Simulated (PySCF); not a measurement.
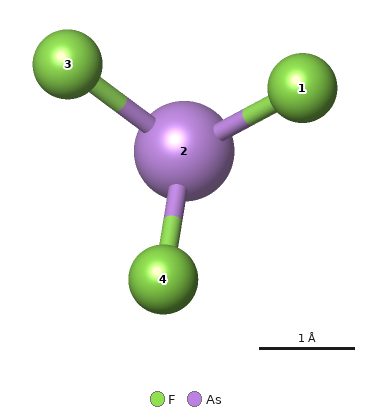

**Figure 1.** The input geometry (ball-and-stick view, seen on its broad side; atoms are numbered from 1 in the order of the input).

## Polarizability calculation of AsF3

AsF3 (arsenic trifluoride), computed with BLYP/def2-SVP, RKS (PySCF 2.14.0).

The geometry comes from this level: GFN2-xTB.

### Input (calc.py)
```python
# arsenic trifluoride
import numpy
from pyscf import gto, dft
from pyscf.prop.polarizability import rks

system = gto.Mole()
system.atom = '''
F       -0.422490       0.400770       1.336680
As      -0.493240      -0.488210      -0.134190
F        1.191490      -0.833320      -0.106760
F       -0.275770       0.920760      -1.095730
'''
system.max_memory = 1860
system.charge = 0
system.basis = 'def2-svp'
system.verbose = 3
system.build()

ks = dft.RKS(system)
ks.xc = 'blyp'
ks.grids.level = 3
ks.conv_tol = 1e-10
ks.kernel()
if not ks.converged:
    ks = ks.newton().run(ks.mo_coeff, ks.mo_occ)

etot = ks.e_tot
print(f'total energy: {etot:.8f} hartree')
pol = rks.Polarizability(ks)
alpha = pol.polarizability()
print('isotropic polarizability %.4f bohr^3' % (numpy.trace(alpha) / 3))
alpha_w = pol.polarizability_with_freq(freq=0.0774)
```

Machine: 1 thread of Arm Neoverse V1, 24 GiB of memory available, shared host.

Run as:
```bash
OMP_NUM_THREADS=1 python calc.py
```

### Output
```
converged SCF energy = -2534.99021251545
total energy: -2534.99021252 hartree
isotropic polarizability 22.9312 bohr^3
```

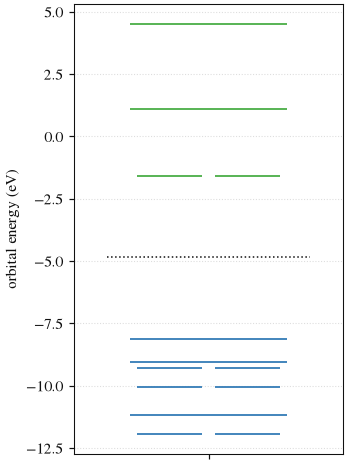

**Figure 2.** Orbital energies near the frontier; the dotted line parts filled from empty levels, and levels within 0.02 eV of each other stand side by side. Highest filled −8.15 eV, lowest empty −1.58 eV, 6.57 eV apart.

### Key numbers

```json
{"quantity": "outcome", "value": "converged"}
{"quantity": "total energy", "value": "−2534.990213 hartree"}
{"quantity": "basis functions", "value": "74"}
{"quantity": "HOMO", "value": "−8.15 eV"}
{"quantity": "LUMO", "value": "−1.58 eV"}
{"quantity": "dipole moment", "value": "2.57 D"}
{"quantity": "wall time", "value": "3.5 min"}
{"quantity": "peak memory", "value": "0.37 GiB"}
```
